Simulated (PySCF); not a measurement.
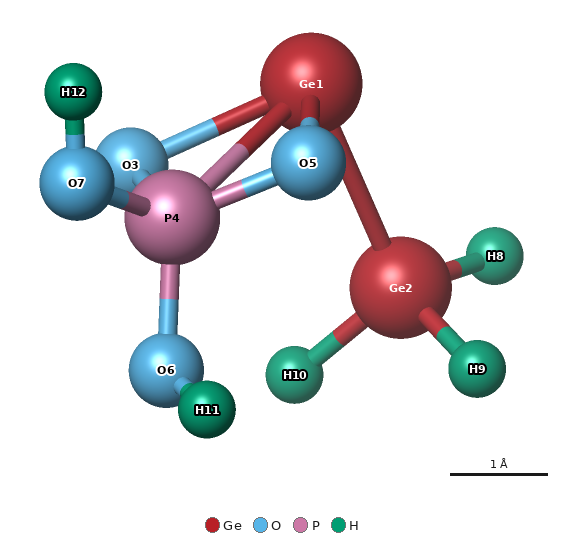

Figure 1. The structure (ball-and-stick view, seen at an oblique angle; atoms are numbered from 1 in the order of the input). Sticks mark near contacts.

NMR shielding calculation, with input and output: Ge₂PH₅O₄

Ge₂PH₅O₄, computed with GIAO PBE0/pcSseg-1 NMR shielding, non-relativistic, gas phase (PySCF 2.14.0).

The geometry comes from this level: PBE0-D3(BJ)/def2-SVP. Figures and captions count atoms from 1; the log counts them from 0 in places.

## The input
```
{"job": {"kind": "nmr", "xc": "PBE0", "basis": "pcSseg-1"}, "charge": 0, "multiplicity": 1}
Ge     0.827842     1.705307     0.433970
Ge     2.349132    -0.292121     0.063907
O     -0.481737     1.138089    -1.086263
P     -1.300047     0.266824    -0.123822
O     -0.688454     0.534885     1.266378
O     -1.227175    -1.255634    -0.577656
O     -2.873282     0.539786    -0.156210
H      3.832840     0.091567     0.283142
H      2.040260    -1.444727     1.048988
H      2.235606    -0.865830    -1.365817
H     -1.574932    -1.873355     0.079391
H     -3.101627     1.427565     0.150957
```

The first line tells a small driver script what to run in PySCF; the rest is the geometry in Å.

Run as:
```bash
OMP_NUM_THREADS=1 python <driver script> task.json out
```

## Log
```
coarse grid: 54328 points
cycle   1  E = -4797.5938308246  dE = -8.166e-02  |g| = 1.690e+00  |ddm| = 3.680e+00
cycle   2  E = -4797.1488932255  dE =  4.449e-01  |g| = 2.232e+00  |ddm| = 2.348e+00
cycle   3  E = -4797.9172269816  dE = -7.683e-01  |g| = 3.256e-01  |ddm| = 1.591e+00
cycle   4  E = -4797.9340185638  dE = -1.679e-02  |g| = 1.240e-01  |ddm| = 2.656e-01
cycle   5  E = -4797.9362762209  dE = -2.258e-03  |g| = 3.341e-02  |ddm| = 9.833e-02
cycle   6  E = -4797.9364610098  dE = -1.848e-04  |g| = 7.497e-03  |ddm| = 2.319e-02
cycle   7  E = -4797.9364660706  dE = -5.061e-06  |g| = 4.053e-03  |ddm| = 7.089e-03
cycle   8  E = -4797.9364690279  dE = -2.957e-06  |g| = 8.288e-04  |ddm| = 2.914e-03
final grid: 109696 points
cycle   9  E = -4797.9364663638  dE =  1.580e-07  |g| = 1.415e-03  |ddm| = 1.860e-03
cycle  10  E = -4797.9364653875  dE =  9.763e-07  |g| = 2.733e-03  |ddm| = 2.615e-03
cycle  11  E = -4797.9364666990  dE = -1.311e-06  |g| = 2.473e-04  |ddm| = 1.727e-03
cycle  12  E = -4797.9364667076  dE = -8.648e-09  |g| = 1.731e-05  |ddm| = 1.692e-04
cycle  13  E = -4797.9364667077  dE = -4.002e-11  |g| = 5.452e-06  |ddm| = 2.488e-05
```

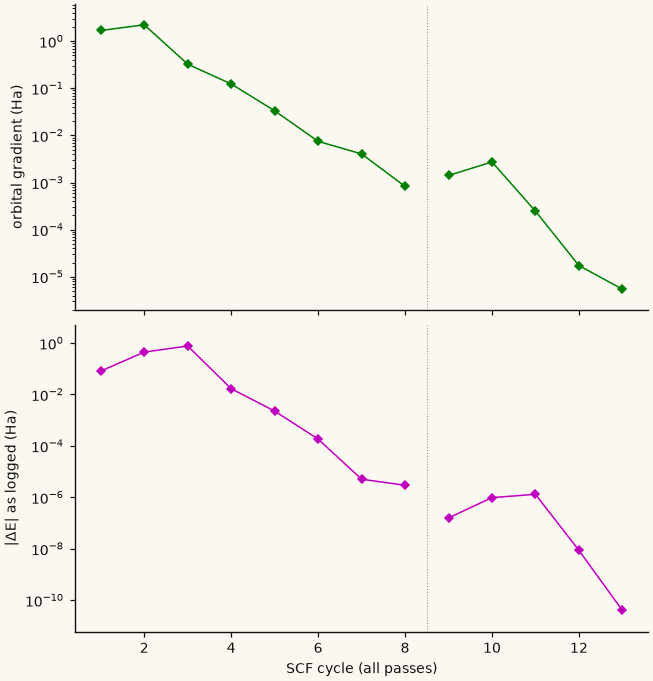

Figure 2. Convergence of the self-consistent field: orbital gradient and size of the energy change against the SCF cycle. The dotted line marks the change from a coarse to the final integration grid. The first 8 cycles use a coarse grid, the final grid takes over at cycle 9, and the field converges after 13 cycles in all.

```
converged SCF energy = -4797.9364667077

GIAO shielding tensors (ppm)
atom      isotropic    diamagn.    paramagn.     s11        s22        s33       span
  0 Ge     792.607    2753.153   -1960.545   -327.929    775.827   1929.924   2257.853
  1 Ge    1654.554    2757.580   -1103.026   1614.349   1635.960   1713.353     99.004
  2 O      190.288     399.825    -209.537     94.576    116.464    359.826    265.250
  3 P      312.868     966.170    -653.303    278.529    307.794    352.280     73.751
  4 O      179.817     401.277    -221.460     86.672    104.067    348.712    262.040
  5 O      228.762     391.034    -162.273    187.052    205.558    293.675    106.624
  6 O      206.427     387.288    -180.861    144.215    193.092    281.975    137.761
  7 H       27.699      28.922      -1.223     21.851     22.446     38.802     16.951
  8 H       27.795      29.446      -1.652     21.409     24.368     37.608     16.199
  9 H       27.584      29.033      -1.449     21.166     24.098     37.490     16.324
 10 H       27.861      30.336      -2.475     21.154     22.246     40.183     19.029
 11 H       27.336      28.532      -1.196     20.233     22.778     38.998     18.765
```

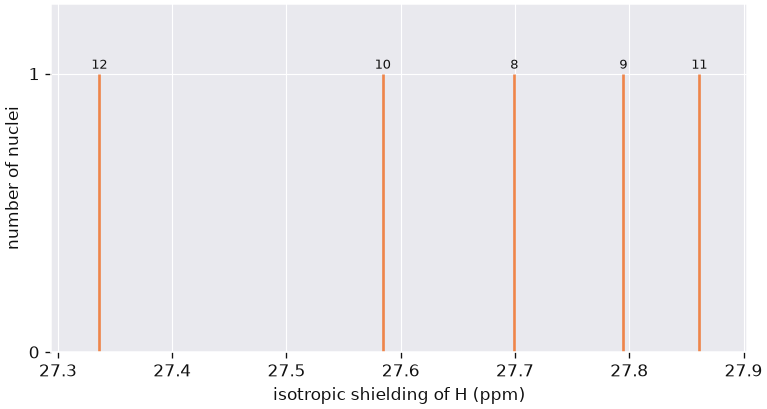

Figure 3. Isotropic shieldings of the hydrogen nuclei in this fixed geometry, labelled by atom number; shielding grows to the right, so chemical shift grows to the left. The least shielded is H12 (27.3 ppm), the most shielded H11 (27.9 ppm).

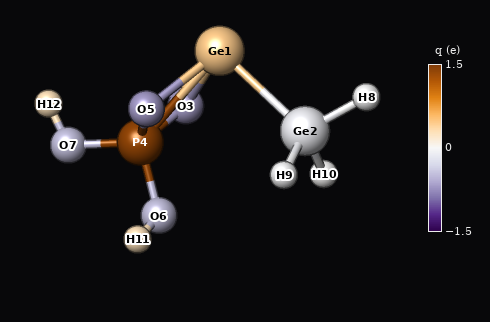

Figure 4. Mulliken charges, as the colour of each atom (ball-and-stick view, seen at a tilt; atoms are numbered from 1 in the order of the input; Mulliken charges depend strongly on the basis). By element: Ge −0.09 to +0.45, O −0.69 to −0.46, P +1.38 and H −0.01 to +0.27 e.

## Key numbers

```csv
quantity,value
outcome,converged
total energy,−4797.936467 hartree
HOMO,−6.23 eV
LUMO,−1.54 eV
dipole moment,3.10 D
"isotropic shielding, Ge",792.6 to 1654.6 ppm
"isotropic shielding, O",179.8 to 228.8 ppm
"isotropic shielding, P",312.9 ppm
"isotropic shielding, H",27.3 to 27.9 ppm
hardware,"1 CPU thread, shared host"
wall time,42 s
peak memory,1.1 GiB
```

## Remarks

Spin–orbit coupling is left out, which matters for the heavy atoms.

Hardware: one thread of Arm Neoverse V2. The machine was shared with other jobs.
